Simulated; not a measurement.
# CO2 (CO2-I): the structure under pressure

Aim: for CO2 (CO2-I), follow the structure under pressure.

Computed with an electronic-structure code (DFT r2SCAN, scalar-relativistic, plane waves, PAW, unless a step's input says otherwise).

### Step 1. The structure to begin with

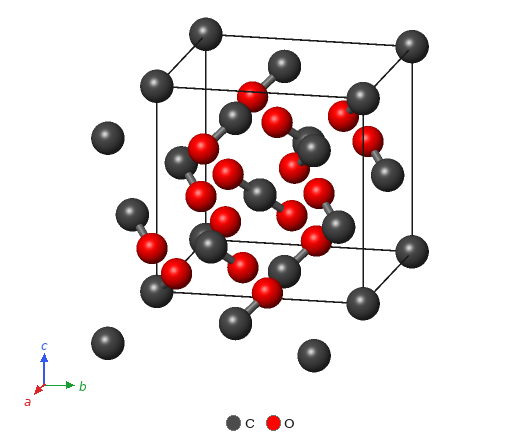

The starting structure, seen slightly off an axis (carbon dark grey, oxygen red). 2×1×1 cells are drawn. Atoms on the faces are drawn again on the opposite ones.

Coordinates:

```xyz
12
Lattice="5.3000 0.0000 0.0000 0.0000 5.3000 0.0000 0.0000 0.0000 5.3000" Properties=species:S:1:pos:R:3 pbc="T T T"
C     0.0000    0.0000    0.0000
C     2.6500    0.0000    2.6500
C     2.6500    2.6500    0.0000
C     0.0000    2.6500    2.6500
O     0.6625    0.6625    0.6625
O     4.6375    4.6375    4.6375
O     1.9875    4.6375    3.3125
O     3.3125    0.6625    1.9875
O     3.3125    1.9875    4.6375
O     1.9875    3.3125    0.6625
O     4.6375    3.3125    1.9875
O     0.6625    1.9875    3.3125
```

### Step 2. Cell and atoms relaxed at 5 GPa

The input, input.yaml:

```yaml
crystal:
  lattice:
    - [5.3, 0.0, 0.0]
    - [0.0, 5.3, 0.0]
    - [0.0, 0.0, 5.3]
  atoms:
    - { symbol: C, position: [0.0, 0.0, 0.0] }
    - { symbol: C, position: [0.5, 0.0, 0.5] }
    - { symbol: C, position: [0.5, 0.5, 0.0] }
    - { symbol: C, position: [0.0, 0.5, 0.5] }
    - { symbol: O, position: [0.125, 0.125, 0.125] }
    - { symbol: O, position: [0.875, 0.875, 0.875] }
    - { symbol: O, position: [0.375, 0.875, 0.625] }
    - { symbol: O, position: [0.625, 0.125, 0.375] }
    - { symbol: O, position: [0.625, 0.375, 0.875] }
    - { symbol: O, position: [0.375, 0.625, 0.125] }
    - { symbol: O, position: [0.875, 0.625, 0.375] }
    - { symbol: O, position: [0.125, 0.375, 0.625] }
scf:
  occupations: { method: fixed }
output:
  forces: true
  stress: true
  eigenvalues: true
  write_density: true
  write_potential: true
  elf: true
  volumetric_format: npy
hamiltonian:
  xc: r2scan
basis:
  ecutwfc: 600
kpoints:
  mp_grid: { grid: [4, 4, 4] }
relax:
  f_tol: 0.003
  max_steps: 60
  cell: { stress_tol: 0.03, p_target: 5 }
```

Command:

```sh
$ dft run input.yaml --threads 3 --pin off --max-ram 8192MiB --backend cpu --events-out ev --progress --plain --runs-dir out
```

What it wrote:

```text
Warning: RAYON_NUM_THREADS=3 ignored (pool sized by the plan → 3); use --threads N
Engine: dft, aarch64-unknown-linux-gnu
Pseudopotentials: kind: paw
Pseudopotential: C, paw, valence charge 4, recommended cutoff 500 eV (meta_gga), C.paw
Pseudopotential: O, paw, valence charge 6, recommended cutoff 500 eV (meta_gga), O.paw
Functional definition: r2SCAN
  parameter k0 = 0.174
  parameter k1 = 0.065
  parameter a1 = 4.9479
  exchange = r2scan_x(k0 = k0, k1 = k1, a1 = a1)
  correlation = r2scan_c
Crystal: 12 atoms, lattice volume = 148.877 Å³
Basis set: ecut = 600 eV, 4945 PW (Γ), exchange–correlation on 180×180×180 points (64 copies of the dense FFT grid, shifted against one another)
Bands: 44, of which v1, the nominal top of the filled ones, is band 32 counted from 1 (31 counted from 0)
Symmetry: 24 space group operations
Space group: Pa-3 (ITA 205), of the structure as read, at distance tolerance 5.3e-5 Å
k-points: 11 of 64
Non-local potential: C, projectors of the file, l = 0: 2, l = 1: 2, l = 2: 1
Non-local potential: O, projectors of the file, l = 0: 2, l = 1: 2, l = 2: 1
PAW form: soft (Blöchl's): semilocal exchange-correlation on the pseudo side does not see the compensation charge
PAW frozen core: C, regenerated for the run's functional (the file was generated under x = pbe(κ = 0.804, μ = 0.2195149727645171), c = pbe(β = 0.06672455060314922))
PAW frozen core: O, regenerated for the run's functional (the file was generated under x = pbe(κ = 0.804, μ = 0.2195149727645171), c = pbe(β = 0.06672455060314922))
PAW one-centre angular grid: C, 302 points (default); XC on 239 of its mesh's 2573 points in the sphere
PAW one-centre angular grid: O, 302 points (default); XC on 160 Gauss nodes
Initial density: superposition of atomic densities (neutral atoms: chi_scale 0, normalization atom), corrected by the library's trained network
Initial wavefunctions: pseudopotential atomic-orbital guess
Functional: x = r2scan, c = r2scan; τ floored in thin density (d = 2e-4 eV/Å³)
SCF iter   1: F=—  HF=-5550.673822 eV  |F-HF|=—  |Δ(HF+E_count)|=         —  Δρ=8.34e-3  dr2=5.44e-2  dr2_τ=2.21e0  ethr=1.77e-3  ⟨swp⟩=4.7  Hψ=1840  notcnv=0  defer=100
preconditioner: auto → Resta (q_TF=auto, 2.370 Å⁻¹)  ε∞=2.9  [insulator: Δε(μ)=7.860 eV  Ē_g=17.771 eV  n_scr=26 (ndim 8)  ℏωp=24.3 eV  f_vac=0.094  ε∞_Penn≈2.9]
SCF iter   2: F=—  HF=-5550.756543 eV  |F-HF|=—  |Δ(HF+E_count)|=   8.27e-2  Δρ=4.65e-3  dr2=9.84e-3  dr2_τ=2.56e-3  ethr=8.50e-5  ⟨swp⟩=2.0  Hψ=955  notcnv=0  defer=101
SCF iter   3: F=—  HF=-5550.749199 eV  |F-HF|=—  |Δ(HF+E_count)|=   7.34e-3  Δρ=1.28e-3  dr2=1.59e-3  dr2_τ=4.08e-4  ethr=1.54e-5  ⟨swp⟩=2.4  Hψ=795  notcnv=0  defer=102
SCF iter   4: F=—  HF=-5550.748764 eV  |F-HF|=—  |Δ(HF+E_count)|=   4.35e-4  Δρ=3.02e-4  dr2=7.98e-5  dr2_τ=1.68e-5  ethr=2.48e-6  ⟨swp⟩=2.1  Hψ=735  notcnv=0  defer=102
SCF iter   5: F=—  HF=-5550.748728 eV  |F-HF|=—  |Δ(HF+E_count)|=   3.58e-5  Δρ=9.62e-5  dr2=9.43e-6  dr2_τ=1.82e-6  ethr=1.25e-7  ⟨swp⟩=2.2  Hψ=778  notcnv=0  defer=57
SCF iter   6: F=—  HF=-5550.748733 eV  |F-HF|=—  |Δ(HF+E_count)|=   4.84e-6  Δρ=2.24e-5  dr2=7.06e-7  dr2_τ=4.39e-8  ethr=1.47e-8  ⟨swp⟩=2.3  Hψ=777  notcnv=0  defer=57
SCF iter   7: F=-5550.748734 eV  HF=-5550.748734 eV  |F-HF|=2.99e-9  |Δ(HF+E_count)|=   7.11e-7  Δρ=4.69e-6  dr2=1.30e-8  dr2_τ=3.22e-9  ethr=1.56e-10  ⟨swp⟩=16.2  Hψ=3996  notcnv=0
SCF 1 converged in 7 iterations: F = -5550.748734 eV  dr2 = 1.30e-8
relax step   1: F+E_penalty+E_count = -5550.74873362 eV  Δ(F+E_penalty+E_count) = +0.000e0 eV  max|allowed force component| = 7.247e-1 eV/Å  Δτ_max = 0.0000 Å  P = +6.248 GPa  Ω = 148.877 Å³  (7 SCF iters, dr2 threshold 1.00e-7 eV, accepted)
[... from here on, the SCF cycles and remarks between the steps are left out ...]
relax step   2: F+E_penalty+E_count = -5550.22690203 eV  Δ(F+E_penalty+E_count) = +5.218e-1 eV  max|allowed force component| = 1.054e-1 eV/Å  Δτ_max = 0.0656 Å  P = +8.360 GPa  Ω = 128.140 Å³  energy of the carried Pulay correction = +1.535e-2 eV  (6 SCF iters, dr2 threshold 1.20e-6 eV, accepted)
relax step   3: F+E_penalty+E_count = -5550.55411086 eV  Δ(F+E_penalty+E_count) = -3.272e-1 eV  max|allowed force component| = 1.217e-1 eV/Å  Δτ_max = 0.0251 Å  P = +5.508 GPa  Ω = 136.852 Å³  energy of the carried Pulay correction = +8.626e-3 eV  (6 SCF iters, dr2 threshold 1.20e-6 eV, accepted)
relax step   4: F+E_penalty+E_count = -5550.53391818 eV  Δ(F+E_penalty+E_count) = +2.019e-2 eV  max|allowed force component| = 6.528e-2 eV/Å  Δτ_max = 0.0029 Å  P = +5.375 GPa  Ω = 136.136 Å³  energy of the carried Pulay correction = +9.164e-3 eV  (4 SCF iters, dr2 threshold 9.26e-7 eV, accepted)
relax step   5: F+E_penalty+E_count = -5550.53324893 eV  Δ(F+E_penalty+E_count) = +6.693e-4 eV  max|allowed force component| = 6.969e-4 eV/Å  Δτ_max = 0.0012 Å  P = +4.992 GPa  Ω = 136.099 Å³  energy of the carried Pulay correction = +9.192e-3 eV  (4 SCF iters, dr2 threshold 3.51e-7 eV, accepted)
relax step   6: F+E_penalty+E_count = -5550.52519855 eV  Δ(F+E_penalty+E_count) = +8.050e-3 eV  max|allowed force component| = 5.029e-4 eV/Å  Δτ_max = 0.0000 Å  P = +4.968 GPa  Ω = 136.099 Å³  stress off target by 3.19e-2 GPa  SCF on the basis re-selected at this cell (its energy is not comparable with the rows above)  (6 SCF iters)
relax step   7: F+E_penalty+E_count = -5550.52155959 eV  Δ(F+E_penalty+E_count) = +3.639e-3 eV  max|allowed force component| = 4.476e-5 eV/Å  Δτ_max = 0.0003 Å  P = +4.999 GPa  Ω = 135.979 Å³  energy of the carried Pulay correction = +9.072e-5 eV  (5 SCF iters, dr2 threshold 2.54e-9 eV, accepted)
relax step   8: F+E_penalty+E_count = -5550.52151815 eV  Δ(F+E_penalty+E_count) = +4.143e-5 eV  max|allowed force component| = 5.365e-5 eV/Å  Δτ_max = 0.0000 Å  P = +4.999 GPa  Ω = 135.979 Å³  stress off target by 8.63e-4 GPa  SCF on the basis re-selected at this cell (its energy is not comparable with the rows above)  (4 SCF iters)
basis re-selected at this cell: Δ(F+E_penalty+E_count) = +4.143e-5 eV, ΔP = -0.000 GPa vs the last step (what re-selecting the basis moved, of the pressure what is left beyond the Pulay correction that the steps carried, after the strain that the cell walked since its last selection, with what the two solves' SCF thresholds leave and, on support functions, any second-order correction that the steps lacked; it is no measure of the basis error at this ecutwfc). This SCF's stress stands 8.63e-4 GPa from its target on what of the cell is left free (relax.cell.stress_tol is 3.00e-2 GPa) and its largest allowed force component is 5.37e-5 eV/Å (relax.f_tol is 3.00e-3 eV/Å): within both
SCF converged after 4 iterations
Free energy (F): -5550.521518 eV
Harris-Foulkes:  -5550.521518 eV  (|F-HF|=2.73e-12)
Internal energy: -5550.521518 eV  (E = F + TS)
E sigma→0 (E₀):  -5550.521518 eV
Fermi energy:    -0.363614 eV
--- Per-component energies (eV) ---
  E_band       = -525.803902
  E_kinetic    = 1756.504095
  E_local      = -4160.986352  (includes V_loc(G=0)·N_el)
  E_nonlocal   = 495.238399
  E_hartree    = 1363.761969
  E_xc         = -760.307951
  E_vxc        = -1091.039855  (∫ρ·V_xc dr)
  E_paw        = -1686.307770  (= ΣΔE_a)
  E_vpaw       = -326.604215  (= ΣTr[D̂ρ^β])
  E_aug_tail   = 0.004843  (compensation charges beyond the density's cutoff)
  E_vtau       = 73.555115  (kinetic-family band-sum trace: ∫τ·v_τ [+ j·A + Jᵃ·Aᵃ] dr)
  E_ewald      = -2558.074129
  E_core_change = -0.354622  (= ΣΔE_core)
  E_smearing   = -0.000000  (= −TS)
  E_closure    = -0.000000  (closes the sum)
  Σ components = -5550.521518   (vs F -5550.521518, Δ=0.00e0)
--- Forces (eV/Å), atoms counted from 1 ---
  atom   1  C      0.00000000    -0.00000000    -0.00000000
  atom   2  C      0.00000000     0.00000000     0.00000000
  atom   3  C      0.00000000    -0.00000000     0.00000000
  atom   4  C      0.00000000     0.00000000     0.00000000
  atom   5  O      0.00005365     0.00005365     0.00005365
  atom   6  O     -0.00005365    -0.00005365    -0.00005365
  atom   7  O     -0.00005365    -0.00005365     0.00005365
  atom   8  O      0.00005365     0.00005365    -0.00005365
  atom   9  O      0.00005365    -0.00005365    -0.00005365
  atom  10  O     -0.00005365     0.00005365     0.00005365
  atom  11  O     -0.00005365     0.00005365    -0.00005365
  atom  12  O      0.00005365    -0.00005365     0.00005365
  max |Σ_I F_I| component: 2.33e-18 eV/Å
--- Stress (GPa, compression-positive) ---
        4.999137      -0.000000      -0.000000
       -0.000000       4.999137       0.000000
       -0.000000       0.000000       4.999137
  P = ⅓ Tr σ = 4.9991 GPa (49.991 kbar)
--- Band table (eV; the first three rows and the last of 11) ---
  k-point 0: bands = ["-22.6010", "-22.0784", "-22.0784", "-22.0784", "-21.1823", "-21.1823", "-21.1823", "-21.0328", "-6.3432", "-6.3432", "-6.3432", "-6.0569", "-6.0569", "-6.0569", "-5.8717", "-4.8196", "-4.8196", "-4.6447", "-4.4507", "-4.4507", "-4.4507", "-3.6292", "-3.6292", "-3.6292", "-1.7522", "-1.7522", "-1.7522", "-0.7262", "-0.7262", "-0.7262", "-0.3636", "-0.3636", "7.5381", "8.1459", "8.1459", "8.1459", "8.6829", "8.6829", "9.5738", "9.5738", "9.5738", "12.2160", "12.2160", "12.2160"]
[... 3 lines left out ...]
--- Relaxed structure (6 steps of the walk, 6 accepted, 2 SCFs on fresh bases) ---
  F+E_penalty+E_count = -5550.52151815 eV   max|allowed force component| = 5.365e-5 eV/Å   (the final SCF, on the basis selected at the relaxed cell)
  cell:  # Å, volume = 135.9786 Å³
    - [5.142293424913713, -1.6180820798390886e-32, -2.565900415490911e-33]
    - [-1.605242546876507e-32, 5.142293424913713, 3.3409558876152446e-52]
    - [-1.5387377784843853e-33, 0.0, 5.142293424913713]
  atoms:
    - { symbol: C, position: [-4.1595177686551156e-19, 2.2161365160867443e-19, 2.761647043123444e-19] }
    - { symbol: C, position: [0.5, 2.2161365160867515e-19, 0.5] }
    - { symbol: C, position: [0.5, 0.5, 2.761647043123463e-19] }
    - { symbol: C, position: [-4.1595177686550356e-19, 0.5, 0.5] }
    - { symbol: O, position: [0.12988947509344365, 0.12988947509344365, 0.12988947509344365] }
    - { symbol: O, position: [0.8701105249065564, 0.8701105249065564, 0.8701105249065564] }
    - { symbol: O, position: [0.37011052490655644, 0.8701105249065564, 0.6298894750934437] }
    - { symbol: O, position: [0.6298894750934437, 0.12988947509344365, 0.37011052490655644] }
    - { symbol: O, position: [0.6298894750934437, 0.37011052490655644, 0.8701105249065564] }
    - { symbol: O, position: [0.37011052490655644, 0.6298894750934437, 0.12988947509344365] }
    - { symbol: O, position: [0.8701105249065564, 0.6298894750934437, 0.37011052490655644] }
    - { symbol: O, position: [0.12988947509344365, 0.37011052490655644, 0.6298894750934437] }
```

Wall time 72 s (3 threads of Arm Neoverse N1, shared host); peak memory 0.86 GiB.

Relaxation path:

```
step  energy from step 1 (eV/cell)  largest force component (eV/Å)  pressure (GPa)  volume (Å³)
   1                        0.0000                          0.7247            6.25       148.88
   2                        0.5218                          0.1054            8.36       128.14
   3                        0.1946                          0.1217            5.51       136.85
   4                        0.2148                          0.0653            5.37       136.14
   5                        0.2155                          0.0007            4.99       136.10
   6                        0.2235                          0.0005            4.97       136.10
   7                        0.2272                          0.0000            5.00       135.98
   8                        0.2272                          0.0001            5.00       135.98
```

Step 1 is the start. Steps 6, 8 each repeat the geometry before them on a plane-wave basis chosen anew, so the energy can jump there without any move.

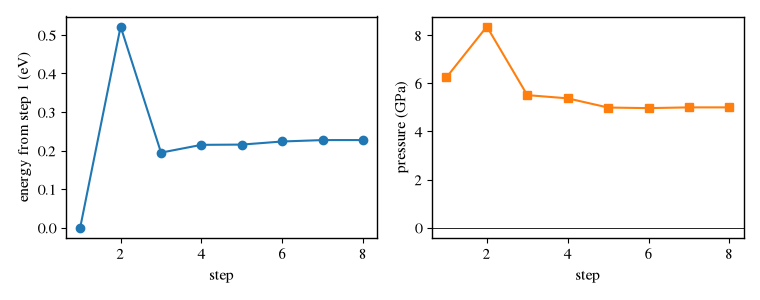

Energy and pressure along the relaxation.

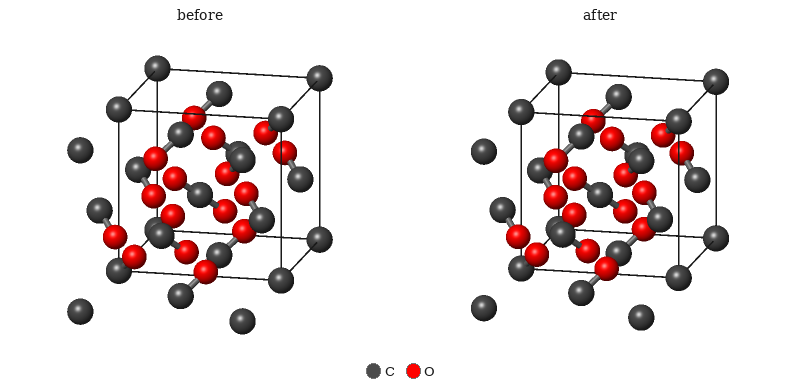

The structure before (left) and after (right) the relaxation, drawn at the same scale.

«Before» is this run's own start.

|  | before | after | change |
| --- | --- | --- | --- |
| a (Å) | 5.300 | 5.142 | -3.0 % |
| b (Å) | 5.300 | 5.142 | -3.0 % |
| c (Å) | 5.300 | 5.142 | -3.0 % |
| volume (Å³/atom) | 12.41 | 11.33 | -8.7 % |
| shortest distance (Å) | 1.147 | 1.157 | +0.8 % |
| space group (0.01 Å) | Pa-3 | Pa-3 | same |

The run keeps the 24 symmetry operations of the start, so it could not have lowered the symmetry.

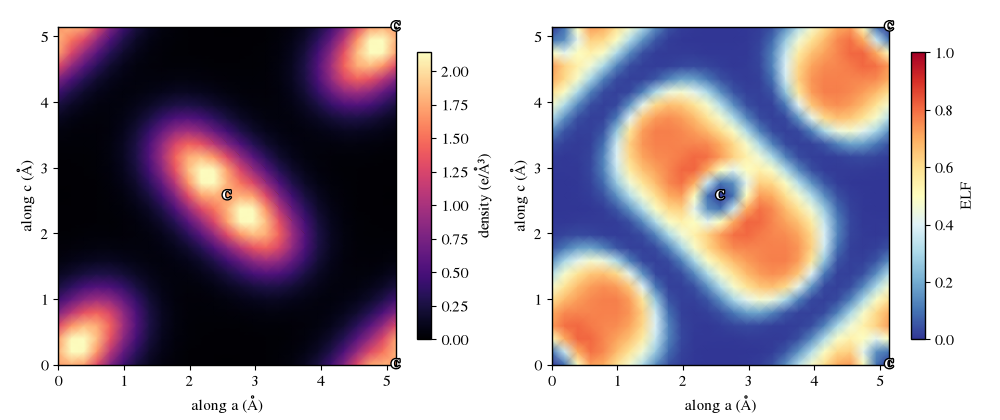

Density (left) and ELF (right) in a lattice plane of the grid's cell (edges 5.14 and 5.14 Å, at 0.000 of the third edge), which holds C. Only atoms in the plane are labelled. Both are smooth fields of the valence electrons: close to the nuclei they are not physical.

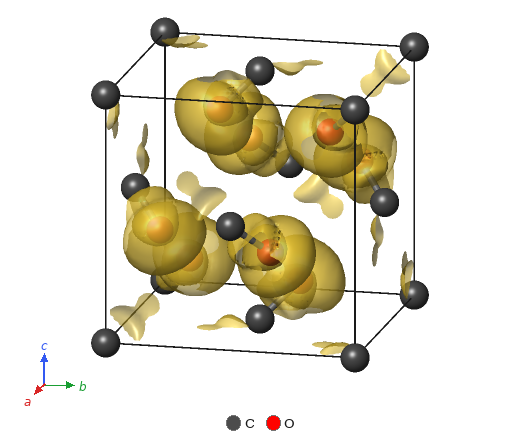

Surface of ELF = 0.76, drawn in one cell.

Outside the cores ELF peaks at 0.89 beside O, off the lines to its neighbours, 0.6 Å from O; 0.82 between the atoms, 0.7 Å from C.

(Part 1 of 4 ends here.)
